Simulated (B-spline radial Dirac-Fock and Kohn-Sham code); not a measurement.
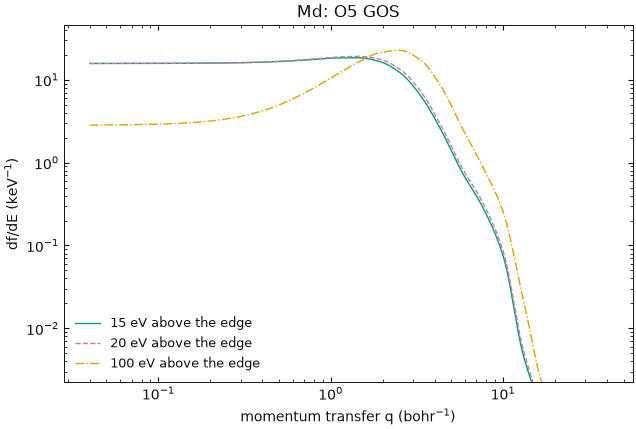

The generalised oscillator strength of one subshell against momentum transfer, at the energies in the key. The figure is for the mendelevium atom, O5 (5d5/2) edge at 143.3 eV (a computed orbital energy). Computed with a B-spline radial code: first Born approximation, a Dirac–Hartree–Slater potential with a Latter tail, continuum alone (no white lines).

Q: Is there a maximum at finite q at 100 eV above the edge?

A: Yes, 22.7 keV⁻¹ near q = 2.5 bohr⁻¹.

Q: What is the optical limit 100 eV above the edge?

A: 2.84 keV⁻¹.
